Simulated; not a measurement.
## Run report: W, geometry relaxation (part 1 of 2)

System: W (2 atoms in the cell).
Method: DFT, PBE, PAW with the program's default frozen-core files, scalar-relativistic, no spin polarisation.

The structure was built on a prototype by a generator; it need not be a known phase. It belongs to a series of runs on one base structure; here: hcp relaxed, PAW files. Figures and captions count atoms from 1; the log counts them from 0 in places.

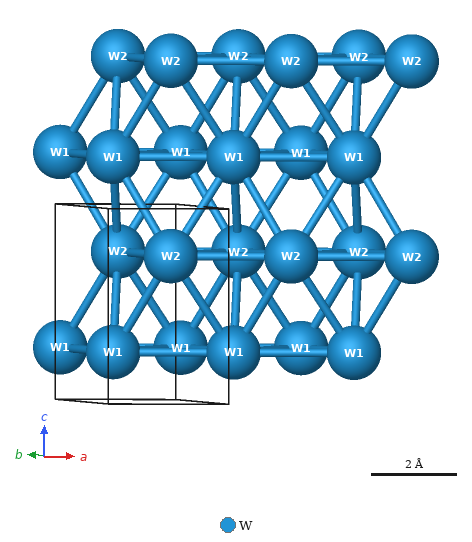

**Figure 1.** The input geometry (ball-and-stick view of the cell of the calculation, repeated 3 × 2 × 2, seen at an oblique angle; atoms are numbered from 1 in the order of the input). Near neighbours in the crystal (not all of them lie inside the picture): W has 12 W at 2.83 to 2.84 Å.

Input:
```yaml
crystal:
  lattice:
    - [2.844510009, 0.0, 0.0]
    - [-1.4222550045, 2.4634179291, 0.0]
    - [0.0, 0.0, 4.6081062146]
  atoms:
    - { symbol: W, position: [0.3333333333, 0.6666666667, 0.25] }
    - { symbol: W, position: [0.6666666667, 0.3333333333, 0.75] }
kpoints:
  mp_grid: { grid: [17, 17, 9] }
scf:
  occupations: { method: fermi_dirac, width: 0.05 }
hamiltonian:
  xc: pbe
  pseudopotentials: { kind: paw }
output:
  forces: true
  stress: true
relax:
  f_tol: 0.005
  max_steps: 40
  cell: {}
```

Run on 1 thread of Arm Neoverse V2, 24 GiB of memory available, shared host.

Launched with:
```bash
dft run input.yaml --threads 1 --pin off --max-ram 3072MiB --backend cpu --events-out ev --progress --plain --runs-dir out
```

What the program printed:
```
Engine: dft, aarch64-unknown-linux-gnu
Pseudopotentials: kind: paw
Pseudopotential: W, paw, valence charge 14, recommended cutoff 420 eV (normal), W.paw
Functional definition: PBE
  parameter kappa = 0.804
  parameter beta = 0.06672455060314922
  exchange = pbe_x(kappa = kappa, mu = beta*pi^2/3)
  correlation = pbe_c(beta = beta)
Crystal: 2 atoms, lattice volume = 32.290 Å³
Basis set: ecut = 420 eV, 615 PW (Γ), exchange–correlation on 40×40×64 points (8 copies of the dense FFT grid, shifted against one another)
Bands: 18, of which v1, the nominal top of the filled ones, is band 14 counted from 1 (13 counted from 0)
Symmetry: 24 space group operations
Space group: P63/mmc (ITA 194), of the structure as read, at distance tolerance 3.2e-5 Å
k-points: 165 of 2601
Non-local potential: W, projectors of the file, l = 0: 3, l = 1: 2, l = 2: 2, l = 3: 1
PAW form: soft (Blöchl's): semilocal exchange-correlation on the pseudo side does not see the compensation charge
PAW one-centre angular grid: W, 590 points (default); XC on 64 Gauss nodes
Initial density: superposition of atomic densities (neutral atoms: chi_scale 0, normalization atom), corrected by the library's trained network
Initial wavefunctions: pseudopotential atomic-orbital guess
Functional: x = pbe(κ = 0.804, μ = 0.2195149727645171), c = pbe(β = 0.06672455060314922)
SCF iter   1: F=—  HF=-20768.503610 eV  |F-HF|=—  |Δ(HF+E_count)|=         —  Δρ=8.53e-3  dr2=2.15e-2  ethr=1.77e-3  ⟨swp⟩=5.4  Hψ=12689  notcnv=0
preconditioner: auto → none  [metal: Δε(μ)=0.007 eV  Ē_g=5.298 eV  σ=0.050 eV  W_gap=0.03  n_scr=8 (ndim 8)  ℏωp=22.6 eV  f_vac=0.000  D(μ)=2.88/eV (n_scr^D=34)  sad-step TF]
SCF iter   2: F=—  HF=-20768.500159 eV  |F-HF|=—  |Δ(HF+E_count)|=   3.45e-3  Δρ=5.47e-3  dr2=9.23e-3  ethr=7.69e-5  ⟨swp⟩=1.0  Hψ=4296  notcnv=0
SCF iter   3: F=—  HF=-20768.497387 eV  |F-HF|=—  |Δ(HF+E_count)|=   2.77e-3  Δρ=2.87e-4  dr2=1.19e-5  ethr=3.30e-5  ⟨swp⟩=2.0  Hψ=4620  notcnv=0
SCF iter   4: F=—  HF=-20768.497369 eV  |F-HF|=—  |Δ(HF+E_count)|=   1.84e-5  Δρ=6.55e-5  dr2=1.04e-6  ethr=4.26e-8  ⟨swp⟩=2.0  Hψ=5293  notcnv=0
iter 5 did not close the SCF: its close was put off for the readings that it lacked (scf_convergence_deferred on its scf_iter line)
SCF iter   5: F=-20768.497369 eV  HF=-20768.497369 eV  |F-HF|=4.55e-9  |Δ(HF+E_count)|=   1.32e-7  Δρ=1.42e-5  dr2=3.56e-8  ethr=3.73e-9  ⟨swp⟩=2.2  Hψ=4748  notcnv=0
SCF iter   6: F=-20768.497369 eV  HF=-20768.497369 eV  |F-HF|=3.64e-12  |Δ(HF+E_count)|=   2.93e-9  Δρ=2.36e-6  dr2=7.19e-10  ethr=1.27e-10  ⟨swp⟩=2.2  Hψ=10038  notcnv=0
SCF 1 converged in 6 iterations: F = -20768.497369 eV  dr2 = 7.19e-10
  greatest PAW one-centre occupation: 1.000 electrons in one spin orbital (limit 2), on the W atom at site 1 (counted from 0), in its partial waves of l = 0
relax step   1: F+E_penalty+E_count = -20768.49736886 eV  Δ(F+E_penalty+E_count) = +0.000e0 eV  max|allowed force component| = 6.939e-18 eV/Å  Δτ_max = 0.0000 Å  P = +4.759 GPa  Ω = 32.290 Å³  (6 SCF iters, dr2 threshold 1.00e-7 eV, accepted)
Crystal: 2 atoms, lattice volume = 33.557 Å³
Basis set: ecut = 420 eV, 665 PW (Γ), exchange–correlation on 40×40×64 points (8 copies of the dense FFT grid, shifted against one another)
Initial density: handed on by an earlier stage of this run
Initial wavefunctions: those handed on with the density
iter 1 solved again at ethr=1.26e-4 eV; its pass at ethr=3.10e-3 eV (dr2=3.51e-2 eV) is discarded
SCF iter   1: F=—  HF=-20768.613525 eV  |F-HF|=—  |Δ(HF+E_count)|=         —  Δρ=1.19e-2  dr2=3.62e-2  ethr=1.26e-4  ⟨swp⟩=1.0  Hψ=17961  notcnv=0
preconditioner: auto → Kerker (q_TF=auto, 2.647 Å⁻¹)  [metal: Δε(μ)=0.007 eV  Ē_g=5.136 eV  σ=0.050 eV  W_gap=0.04  n_scr=10 (ndim 8)  ℏωp=22.2 eV  f_vac=0.000  D(μ)=2.46/eV (n_scr^D=22)]
SCF iter   2: F=—  HF=-20768.605573 eV  |F-HF|=—  |Δ(HF+E_count)|=   7.95e-3  Δρ=6.76e-3  dr2=1.24e-2  ethr=1.26e-4  ⟨swp⟩=1.0  Hψ=2970  notcnv=0
SCF iter   3: F=—  HF=-20768.601597 eV  |F-HF|=—  |Δ(HF+E_count)|=   3.98e-3  Δρ=6.95e-4  dr2=8.10e-5  ethr=4.42e-5  ⟨swp⟩=2.4  Hψ=3857  notcnv=0
SCF iter   4: F=—  HF=-20768.601605 eV  |F-HF|=—  |Δ(HF+E_count)|=   7.99e-6  Δρ=7.65e-5  dr2=1.22e-6  ethr=2.89e-7  ⟨swp⟩=2.5  Hψ=5409  notcnv=0
iter 5 did not close the SCF: its close was put off for the readings that it lacked (scf_convergence_deferred on its scf_iter line)
SCF iter   5: F=-20768.601605 eV  HF=-20768.601605 eV  |F-HF|=8.62e-9  |Δ(HF+E_count)|=   1.14e-7  Δρ=1.41e-5  dr2=2.66e-8  ethr=4.36e-9  ⟨swp⟩=2.4  Hψ=4021  notcnv=0
SCF iter   6: F=-20768.601605 eV  HF=-20768.601605 eV  |F-HF|=6.18e-11  |Δ(HF+E_count)|=   1.07e-8  Δρ=1.63e-6  dr2=6.02e-10  ethr=9.48e-11  ⟨swp⟩=2.1  Hψ=9509  notcnv=0
SCF 2 converged in 6 iterations: F = -20768.601605 eV  dr2 = 6.02e-10
relax step   2: F+E_penalty+E_count = -20768.60160533 eV  Δ(F+E_penalty+E_count) = -1.042e-1 eV  max|allowed force component| = 4.163e-17 eV/Å  Δτ_max = 0.0000 Å  P = -5.355 GPa  Ω = 33.557 Å³  energy of the carried Pulay correction = -4.994e-4 eV  (6 SCF iters, dr2 threshold 2.00e-7 eV, accepted)
Crystal: 2 atoms, lattice volume = 33.545 Å³
iter 1 solved again at ethr=2.09e-4 eV; its pass at ethr=3.10e-3 eV (dr2=5.84e-2 eV) is discarded
SCF iter   1: F=—  HF=-20768.653677 eV  |F-HF|=—  |Δ(HF+E_count)|=         —  Δρ=1.35e-2  dr2=5.87e-2  ethr=2.09e-4  ⟨swp⟩=1.0  Hψ=19600  notcnv=0
preconditioner: auto → Kerker (q_TF=auto, 2.647 Å⁻¹)  [metal: Δε(μ)=0.011 eV  Ē_g=5.180 eV  σ=0.050 eV  W_gap=0.05  n_scr=10 (ndim 8)  ℏωp=22.2 eV  f_vac=0.000  D(μ)=2.09/eV (n_scr^D=22)]
SCF iter   2: F=—  HF=-20768.639513 eV  |F-HF|=—  |Δ(HF+E_count)|=   1.42e-2  Δρ=7.61e-3  dr2=1.96e-2  ethr=2.09e-4  ⟨swp⟩=1.0  Hψ=2970  notcnv=0
SCF iter   3: F=—  HF=-20768.632611 eV  |F-HF|=—  |Δ(HF+E_count)|=   6.90e-3  Δρ=8.69e-4  dr2=1.33e-4  ethr=7.01e-5  ⟨swp⟩=2.3  Hψ=4403  notcnv=0
SCF iter   4: F=—  HF=-20768.632677 eV  |F-HF|=—  |Δ(HF+E_count)|=   6.52e-5  Δρ=9.91e-5  dr2=1.59e-6  ethr=4.75e-7  ⟨swp⟩=2.7  Hψ=5410  notcnv=0
iter 5 did not close the SCF: its close was put off for the readings that it lacked (scf_convergence_deferred on its scf_iter line)
SCF iter   5: F=-20768.632677 eV  HF=-20768.632677 eV  |F-HF|=1.60e-8  |Δ(HF+E_count)|=   4.47e-7  Δρ=1.64e-5  dr2=3.91e-8  ethr=5.66e-9  ⟨swp⟩=1.2  Hψ=3076  notcnv=0
SCF iter   6: F=-20768.632677 eV  HF=-20768.632677 eV  |F-HF|=2.18e-11  |Δ(HF+E_count)|=   2.13e-8  Δρ=2.50e-6  dr2=1.50e-9  ethr=1.39e-10  ⟨swp⟩=2.4  Hψ=9540  notcnv=0
SCF 3 converged in 6 iterations: F = -20768.632677 eV  dr2 = 1.50e-9
relax step   3: F+E_penalty+E_count = -20768.63267720 eV  Δ(F+E_penalty+E_count) = -3.107e-2 eV  max|allowed force component| = 1.156e-16 eV/Å  Δτ_max = 0.0000 Å  P = -3.033 GPa  Ω = 33.545 Å³  energy of the carried Pulay correction = -4.919e-4 eV  (6 SCF iters, dr2 threshold 2.00e-7 eV, accepted)
Crystal: 2 atoms, lattice volume = 33.174 Å³
iter 1 solved again at ethr=2.74e-5 eV; its pass at ethr=3.10e-3 eV (dr2=7.68e-3 eV) is discarded
SCF iter   1: F=—  HF=-20768.653515 eV  |F-HF|=—  |Δ(HF+E_count)|=         —  Δρ=5.12e-3  dr2=8.03e-3  ethr=2.74e-5  ⟨swp⟩=1.0  Hψ=17152  notcnv=0
preconditioner: auto → Kerker (q_TF=auto, 2.652 Å⁻¹)  [metal: Δε(μ)=0.007 eV  Ē_g=5.215 eV  σ=0.050 eV  W_gap=0.04  n_scr=10 (ndim 8)  ℏωp=22.3 eV  f_vac=0.000  D(μ)=2.33/eV (n_scr^D=22)]
SCF iter   2: F=—  HF=-20768.651597 eV  |F-HF|=—  |Δ(HF+E_count)|=   1.92e-3  Δρ=2.88e-3  dr2=2.72e-3  ethr=2.74e-5  ⟨swp⟩=1.0  Hψ=2970  notcnv=0
SCF iter   3: F=—  HF=-20768.650649 eV  |F-HF|=—  |Δ(HF+E_count)|=   9.48e-4  Δρ=3.36e-4  dr2=1.79e-5  ethr=9.70e-6  ⟨swp⟩=2.4  Hψ=4036  notcnv=0
SCF iter   4: F=—  HF=-20768.650692 eV  |F-HF|=—  |Δ(HF+E_count)|=   4.32e-5  Δρ=3.58e-5  dr2=2.92e-7  ethr=6.38e-8  ⟨swp⟩=2.6  Hψ=5247  notcnv=0
iter 5 did not close the SCF: its close was put off for the readings that it lacked (scf_convergence_deferred on its scf_iter line)
SCF iter   5: F=-20768.650692 eV  HF=-20768.650692 eV  |F-HF|=2.53e-9  |Δ(HF+E_count)|=   1.01e-8  Δρ=6.27e-6  dr2=4.48e-9  ethr=1.04e-9  ⟨swp⟩=2.3  Hψ=3974  notcnv=0
SCF iter   6: F=-20768.650692 eV  HF=-20768.650692 eV  |F-HF|=2.18e-11  |Δ(HF+E_count)|=   2.93e-9  Δρ=6.96e-7  dr2=6.62e-11  ethr=1.60e-11  ⟨swp⟩=1.2  Hψ=8489  notcnv=0
SCF 4 converged in 6 iterations: F = -20768.650692 eV  dr2 = 6.62e-11
relax step   4: F+E_penalty+E_count = -20768.65069249 eV  Δ(F+E_penalty+E_count) = -1.802e-2 eV  max|allowed force component| = 9.252e-18 eV/Å  Δτ_max = 0.0000 Å  P = -1.248 GPa  Ω = 33.174 Å³  energy of the carried Pulay correction = -3.483e-4 eV  (6 SCF iters, dr2 threshold 2.00e-7 eV, accepted)
Crystal: 2 atoms, lattice volume = 33.026 Å³
iter 1 solved again at ethr=1.62e-7 eV; its pass at ethr=3.10e-3 eV (dr2=4.52e-5 eV) is discarded
SCF iter   1: F=—  HF=-20768.651375 eV  |F-HF|=—  |Δ(HF+E_count)|=         —  Δρ=4.22e-4  dr2=5.69e-5  ethr=1.62e-7  ⟨swp⟩=2.2  Hψ=16325  notcnv=0
preconditioner: auto → Kerker (q_TF=auto, 2.654 Å⁻¹)  [metal: Δε(μ)=0.012 eV  Ē_g=5.246 eV  σ=0.050 eV  W_gap=0.06  n_scr=10 (ndim 8)  ℏωp=22.4 eV  f_vac=0.000  D(μ)=2.32/eV (n_scr^D=22)]
SCF iter   2: F=—  HF=-20768.651404 eV  |F-HF|=—  |Δ(HF+E_count)|=   2.95e-5  Δρ=2.36e-4  dr2=1.84e-5  ethr=1.62e-7  ⟨swp⟩=1.0  Hψ=2970  notcnv=0
SCF iter   3: F=—  HF=-20768.651398 eV  |F-HF|=—  |Δ(HF+E_count)|=   6.09e-6  Δρ=3.05e-5  dr2=2.52e-7  ethr=6.58e-8  ⟨swp⟩=2.7  Hψ=3988  notcnv=0
iter 4 did not close the SCF: its close was put off for the readings that it lacked (scf_convergence_deferred on its scf_iter line)
SCF iter   4: F=-20768.651398 eV  HF=-20768.651398 eV  |F-HF|=3.78e-10  |Δ(HF+E_count)|=   7.48e-8  Δρ=5.32e-6  dr2=4.39e-9  ethr=9.01e-10  ⟨swp⟩=2.2  Hψ=4314  notcnv=0
iter 5 did not close the SCF: its close was put off for the readings that it lacked (scf_convergence_deferred on its scf_iter line)
SCF iter   5: F=-20768.651398 eV  HF=-20768.651398 eV  |F-HF|=2.18e-11  |Δ(HF+E_count)|=  3.57e-10  Δρ=7.76e-7  dr2=1.56e-10  ethr=1.57e-11  ⟨swp⟩=2.2  Hψ=4217  notcnv=0
SCF iter   6: F=-20768.651398 eV  HF=-20768.651398 eV  |F-HF|=3.64e-12  |Δ(HF+E_count)|=  1.46e-11  Δρ=1.54e-7  dr2=5.43e-12  ethr=1.00e-12  ⟨swp⟩=1.0  Hψ=7564  notcnv=0
SCF 5 converged in 6 iterations: F = -20768.651398 eV  dr2 = 5.43e-12
relax step   5: F+E_penalty+E_count = -20768.65139789 eV  Δ(F+E_penalty+E_count) = -7.054e-4 eV  max|allowed force component| = 4.626e-17 eV/Å  Δτ_max = 0.0000 Å  P = +0.064 GPa  Ω = 33.026 Å³  energy of the carried Pulay correction = -2.900e-4 eV  (6 SCF iters, dr2 threshold 2.00e-7 eV, accepted)
Crystal: 2 atoms, lattice volume = 33.034 Å³
iter 1 solved again at ethr=2.89e-10 eV; its pass at ethr=3.10e-3 eV (dr2=8.10e-8 eV) is discarded
```

Run time: the run behind this (2 atoms in its input) needed 27 s (wall time) on one thread of Arm Neoverse V2. The machine was shared, and the program was a development build.
